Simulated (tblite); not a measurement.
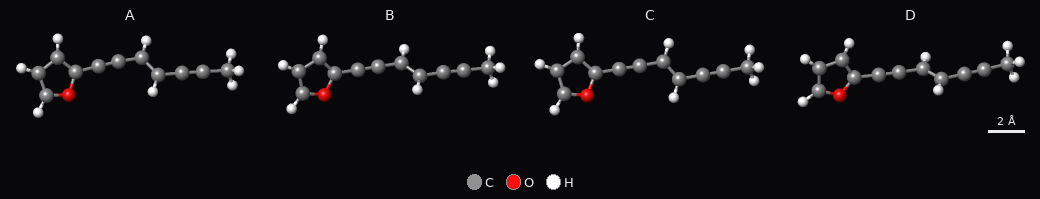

4 geometries from one relaxation of C11H8O, in shuffled order. Style: ball-and-stick. Shown from a free direction.

Theory: GFN2-xTB geometry optimisation, gas phase in tblite 0.8.0. 

### Put them in the order of the run, from the start to the converged end.

D, B, A, C. They are steps 0, 64, 99, 142, at +48.4 kJ/mol, +5.31 kJ/mol, +2.91 kJ/mol relative to the last. An H atom moves most after the best rigid fit: 1.41 Å. By element the largest moves are H 1.41 Å, O 0.67 Å, C 0.55 Å. Near-neighbour distances that change, for instance: C–C 1.443 → 1.397 Å, C–O 1.312 → 1.356 Å, C–H 1.127 → 1.091 Å, C–C 1.394 → 1.363 Å. Bond angles that change, for instance: O–C–H 127.9° → 117.2°, C–C–H 122.8° → 131.8°, C–C–O 128.5° → 120.1°. Over 142 geometry steps the energy falls by 48.4 kJ/mol.

Timing: the GFN2-xTB geometry optimisation behind this (20 atoms in its input) took 1.2 s of wall time on one thread of Arm Neoverse V1, with a peak memory of 0.18 GiB. The host was shared, so the time is rough.
